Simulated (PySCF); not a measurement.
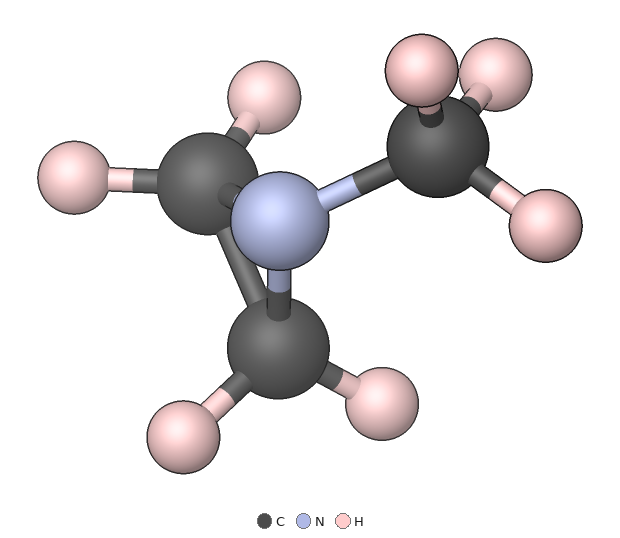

Geometry: a frame of a GFN2-xTB molecular-dynamics simulation, not a minimum. Method: PBE0/def2-SVPD, gas phase (PySCF 2.14.0). Excitations: vertical, linear response.

Give the dipole moment at this level.

1.19 D.

What is the HOMO energy (Kohn–Sham orbital)?

−6.60 eV.

Give the HOMO–LUMO gap at this level.

7.54 eV.

What is the brightest of the 5 lowest singlets?

7.59 eV.

The TDDFT PBE0/def2-SVPD run behind this (11 atoms in its input) needed 6 s of wall time on one thread of Arm Neoverse V2, with a peak memory of 0.56 GiB. The host was shared with other jobs.
